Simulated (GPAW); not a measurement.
## Atomisation calculation, with input and output: CO

System: CO.
Method: HSE03/plane waves, RKS, scalar-relativistic datasets (GPAW 26.7.0).

The geometry comes from this level: PBE0-D4/def2-TZVP.

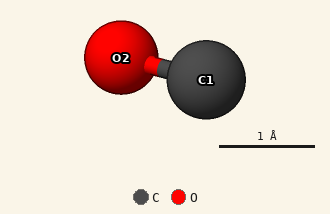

*The structure (ball-and-stick view, seen at an oblique angle; atoms are numbered from 1 in the order of the input).*

Bond lengths as drawn: C–O 1.12 Å.

### Results in brief

| quantity | value |
| --- | --- |
| outcome | converged |
| energy relative to the program's reference atoms | −16.4885 eV |
| atomisation energy | 10.845 eV |
| HOMO | −10.53 eV |
| LUMO | −1.27 eV |
| dipole moment | 0.18 D |
| hardware | 1 thread of Arm Neoverse V1, 24 GiB of memory available, shared host |
| wall time | 1.8 min |
| peak memory | 0.56 GiB |

### Input file (calc.py)
```python
from ase import Atoms
from gpaw import GPAW, PW

atoms = Atoms(['C', 'O'],
    positions=[[  0.479900,  -0.155100,   0.247200],
               [ -0.479900,   0.155100,  -0.247200]])
atoms.set_cell([10.0, 10.0, 10.0])
atoms.center()

calculator = GPAW(mode=PW(340), xc='HSE03', maxiter=80, symmetry='off', txt='-')
atoms.calc = calculator

e = atoms.get_potential_energy()
e_mol = {'HSE03': e}

e_atom = {}
for symbol in sorted(set(atoms.symbols)):
    atom = Atoms(symbol, cell=atoms.cell, pbc=atoms.pbc)
    atom.center()
    atom.calc = GPAW(mode=PW(340),
                     symmetry='off',
                     xc='HSE03',
                     hund=True,
                     maxiter=150,
                     txt=f'{symbol}_atom.txt')
    e = atom.get_potential_energy()
    e_atom[symbol] = {'HSE03': e}

atomisation = {xc: sum(e_atom[x][xc] for x in atoms.symbols) - e_mol[xc] for xc in e_mol}
for xc, de in atomisation.items():
    print(f'{xc:32} {de:9.3f} eV')
```

Launch command:
```bash
python calc.py
```

### Log
```
__  _  _
 | _ |_)|_||  |
 |__||  | ||/\| - 26.7.0

units:  Angstrom and eV
cores:  1
OpenMP: False

Versions:
  Python: 3.12.14
  ASE:    3.29.0
  Numpy:  2.5.5
  Scipy:  1.18.1
  Libxc:  7.0.0

        _gpaw.cpython-312-aarch64-linux-gnu.so

Input parameters:
  mode=PW(ecut=340.0),
  maxiter=80,
  symmetry=Symmetry(point_group=False, time_reversal=False),
  xc=XC(name='HSE03')

Diagonalizing LCAO Hamiltonian
Converting LCAO to pw mode
       .------------------------.
      /|                        |
     / |                        |
    /  |                        |
   /   |                        |
  /    |                        |
 *     |                        |
 |     |                        |
 |     |                        |
 |     |       O  C             |
 |     |                        |
 |     |                        |
 |     .------------------------.
 |    /                        /
 |   /                        /
 |  /                        /
 | /                        /
 |/                        /
 *------------------------*

Atoms  # Å, Bohr magnetons
|   | symbol |        x |        y |        z |    initial magnetic moments |
|---|--------|----------|----------|----------|-----------------------------|
| 0 |      C | 5.479900 | 4.844900 | 5.247200 | ( 0.0000,  0.0000,  0.0000) |
| 1 |      O | 4.520100 | 5.155100 | 4.752800 | ( 0.0000,  0.0000,  0.0000) |

Unit cell  # Å
| periodic |         x |         y |         z |   lengths |    angles |
|----------|-----------|-----------|-----------|-----------|-----------|
|       no | 10.000000 |  0.000000 |  0.000000 | 10.000000 | 90.000000 |
|       no |  0.000000 | 10.000000 |  0.000000 | 10.000000 | 90.000000 |
|       no |  0.000000 |  0.000000 | 10.000000 | 10.000000 | 90.000000 |

Number of symmetries: 1
Symmetry operations  # r_c * U_cc + t_c -> r_c
|   | kind |            matrix            |
|---|------|------------------------------|
| 0 |  E   |  1, 0, 0,  0, 1, 0,  0, 0, 1 |

BZ-sampling:
  Number of BZ points: 1
  Number of IBZ points: 1

  Monkhorst-Pack size: [1, 1, 1]
  Monkhorst-Pack shift: [0, 0, 0]

K-points  # in reciprocal-cell coordinates
|   |                                coordinates |     weight |
|---|--------------------------------------------|------------|
| 0 | (  0.00000000,   0.00000000,   0.00000000) | 1.00000000 |

Plane wave coefficients: 7122
Cutoff: 340.0 eV

Spin-components: 1 (collinear spins)
Bands:           8
Projectors:      10
Spin-degeneracy: 2
Datatype:        float64

  Storage: CPU
  Wave functions: 911_616 bytes (911_616 per core)
  Projectors: 2_392_992 bytes (2_392_992 per core)

Parallelization:
  kpt:    1
  domain: 1
  band:   1

Density:
  Valence electrons: 10.0
  Components: 1
  Grid points: [45 45 45]
  Charge: 0.0  # |e|

Potential:
  Grid points: [45 45 45]

species:
  C:
    name:    Carbon
    Z:       6.0
    valence: 4
    core:    2
    charge:  0.0  # [|e|]
    file:    C.PBE.gz
    compensation charges:
      type: gauss
      rc: 0.20  # [Å]
      lmax: 2
    cutoffs:
      filter: 1.14  # [Å]
      core: 1.14  # [Å]
    projectors
    | kind |    occ | energy [eV] | rcut [Å] |
    |------|--------|-------------|----------|
    |   2s |  2.000 |     -13.751 |    0.635 |
    |   2p |  2.000 |      -5.284 |    0.635 |
    |    s |        |      13.461 |    0.635 |
    |    p |        |      21.927 |    0.635 |
    |    d |        |       0.000 |    0.635 |

    Using partial waves for C as LCAO basis

  O:
    name:    Oxygen
    Z:       8.0
    valence: 6
    core:    2
    charge:  0.0  # [|e|]
    file:    O.PBE.gz
    compensation charges:
      type: gauss
      rc: 0.21  # [Å]
      lmax: 2
    cutoffs:
      filter: 1.17  # [Å]
      core: 0.83  # [Å]
    projectors
    | kind |    occ | energy [eV] | rcut [Å] |
    |------|--------|-------------|----------|
    |   2s |  2.000 |     -23.961 |    0.688 |
    |   2p |  4.000 |      -9.029 |    0.598 |
    |    s |        |       3.251 |    0.688 |
    |    p |        |      18.182 |    0.598 |
    |    d |        |       0.000 |    0.619 |

    Using partial waves for O as LCAO basis

Reference energy: -3068.480417  # eV

eigensolver:
  PPCG
  Converge bands: occupied
  niter=2

density mixing:
  MSR1-Mixer
  Pratt-step length: 0.05
  Maximum mixing coefficient: 0.75
  Old densities: 10
  SVD Regularization: 0.005
  Good broyden scale: 1.0
  Trust region scale: 1.0
  Backstep threshold: 4.0
  History deletion threshold: 6.0
  Fourier metric: weight=20.0, sigma=0.015

occupation numbers:
  # Zero width

poisson solver:
  ecut: 2720.0  # eV

xc functional:
  name: HYB_GGA_XC_HSE03 with 2 nearest neighbor stencil

Initialization done in: 0.425 s

convergence criteria:
- Maximum [total energy] change in last 3 cyles: 0.0005 eV / valence electron
- Maximum integral of absolute [dens]ity change: 0.0001 electrons / valence electron
- Maximum integral of absolute [eigenst]ate change: 4e-08 eV^2 / valence electron
maximum number of iterations: 80

IBZ(<points: 1, symmetries: 1>)
Occupied bands: 5
Transforming wave functions from IBZ to BZ: 0.002 seconds
Distributing wave functions and iFFT-ing to real space: 0.012 seconds
SCF iterations
|iter     |     time |      energy | eigst |  dens |
|---------|----------|-------------|-------|-------|
|iter:   1| 00:00:01 |  -98.119100 | +0.62 |       |
|iter:   2| 00:00:03 |  -16.879012 | -0.65 | -0.71 |
|iter:   3| 00:00:04 |  -16.812815 | -1.66 | -0.86 |
|iter:   4| 00:00:06 |  -16.557691 | -1.64 | -0.99 |
|iter:   5| 00:00:08 |  -16.503963 | -1.86 | -1.29 |
|iter:   6| 00:00:10 |  -16.486107 | -2.60 | -1.71 |
|iter:   7| 00:00:11 |  -16.488720 | -3.54 | -2.09 |
|iter:   8| 00:00:13 |  -16.491634 | -3.26 | -2.34 |
|iter:   9| 00:00:15 |  -16.488119c| -3.56 | -2.15 |
|iter:  10| 00:00:17 |  -16.488467c| -4.37 | -2.75 |
|iter:  11| 00:00:18 |  -16.488496c| -5.51 | -3.06 |
|iter:  12| 00:00:20 |  -16.488498c| -5.86 | -3.38 |
|iter:  13| 00:00:22 |  -16.488491c| -6.31 | -3.44 |
|iter:  14| 00:00:24 |  -16.488491c| -6.61 | -3.86 |
|iter:  15| 00:00:25 |  -16.488492c| -7.62c| -4.64c|

Converged in 15 steps
SCF loop duration: 25.070 s (1.671 s/step)
Energy contributions relative to reference atoms: (reference = -3068.480417)

Energy contributions:
  Kinetic:          -3.568306
  Coulomb:           3.493164
  Zero:             -0.125194
  External:          0.000000
  Xc:               69.991679
  Entropy:           0.000000
  Spinorbit:         0.000000
  Hybrid_Xc_Cc:       -55.873949
  Hybrid_Xc_Vc:        -3.070014
  Hybrid_Xc_Vv:       -27.335873
  ----------------------------
  Free energy:     -16.488492
  Extrapolated:    -16.488492

dipole moment: (-0.031917, 0.010363, -0.016498)  # |e|*Ang

Fermi level: -5.711
Eigenvalues  # (at kpt = [0.000, 0.000, 0.000])
| band index |      eig [eV] | occ [0-2] |
|------------|---------------|-----------|
|          0 |       -33.058 |     2.000 |
|          1 |       -16.183 |     2.000 |
|          2 |       -13.195 |     2.000 |
|          3 |       -13.187 |     2.000 |
|          4 |       -10.341 |     2.000 |
|          5 |        -1.080 |     0.000 |
|          6 |        -1.079 |     0.000 |
|          7 |        -0.230 |     0.000 |

Gap: 9.261 eV
Transition (v -> c):
  (s=0, k=0, n=4, [0.00, 0.00, 0.00]) -> (s=0, k=0, n=5, [0.00, 0.00, 0.00])
No difference between direct/indirect transitions
vacuum-level: 0.186  # V
HSE03                               10.845 eV
```

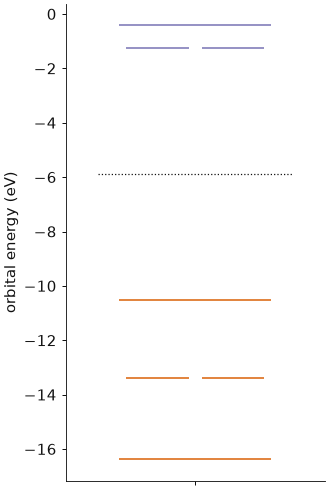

*Orbital energies near the frontier; the dotted line parts filled from empty levels, and levels within 0.02 eV of each other stand side by side.*

Highest filled −10.53 eV, lowest empty −1.27 eV, 9.26 eV apart.
